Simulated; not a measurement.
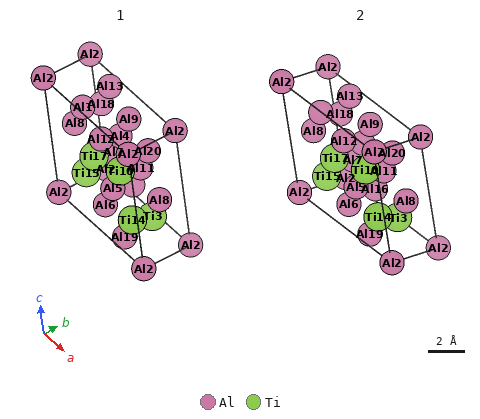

Two geometries of crystalline TiAl3 (a generated structure, set up in P1) (coarse preliminary run), drawn at one scale. One is the start of a relaxation, the other its converged end. Style: spheres-only. Shown: the cell of the calculation, slightly off an axis.

These are results of DFT PBE, scalar-relativistic, plane waves, PAW, not measurements. Set-up: plane-wave cutoff 420 eV; k-point mesh 2 × 2 × 2; occupations gaussian; smearing width 0.1 eV; mesh shifted by (0.5, 0.5, 0.5); no spin polarisation; cell and atoms relaxed; force threshold 0.04 eV/Å; at most 50 steps.

Question: Which geometry has the lower energy?

Answer: Structure 2 is the relaxed one. Case: Al and Ti exchanged on 4 pairs of sites drawn at random in a supercell of the crystal. After 6 accepted moves (7 points after the start) the energy has fallen by 72.7 meV per atom. Largest force component: 0.74 eV/Å at the start, 0.0096 eV/Å at the end. The pressure goes from 3.34 to 0.10 GPa. At 1 point the geometry stayed and the basis and grid were re-selected for the new cell (energy shift of 1.0 meV per atom at most each time). Ti14 moves most relative to the cell: 0.12 Å along [−2 1 −3]. By element the largest moves are Ti 0.12 Å, Al 0.10 Å. The drawn cell changes as follows: a 7.454 → 7.571 Å (+1.6 %), b 7.454 → 7.551 Å (+1.3 %), c 7.454 → 7.552 Å (+1.3 %), α 109.3° → 117.3°, β 109.5° → 104.8°, γ 109.5° → 106.5°; the volume changes by +2.8 %. Among the contacts that change: Al1–Al6 2.698 → 2.984 Å, Al13–Al16 2.701 → 2.960 Å, Ti14–Al18 2.705 → 2.951 Å, Al2–Al9 2.702 → 2.945 Å. The space group (tolerance 0.01 Å) goes from P1 (No. 1) to Cm (No. 8).

Limits of the set-up: the k-point mesh is coarse for a cell with partly filled bands.

Cost: the PBE cell relaxation behind this (20 atoms in its input) took 28 s of wall time on 4 threads of Arm Neoverse V2, with a peak memory of 0.78 GiB. Command: `dft run input.yaml --threads 4 --pin off --max-ram 9216MiB --backend cpu --events-out ev --progress --plain --runs-dir out`. The host was shared with other jobs. The program was a development build.
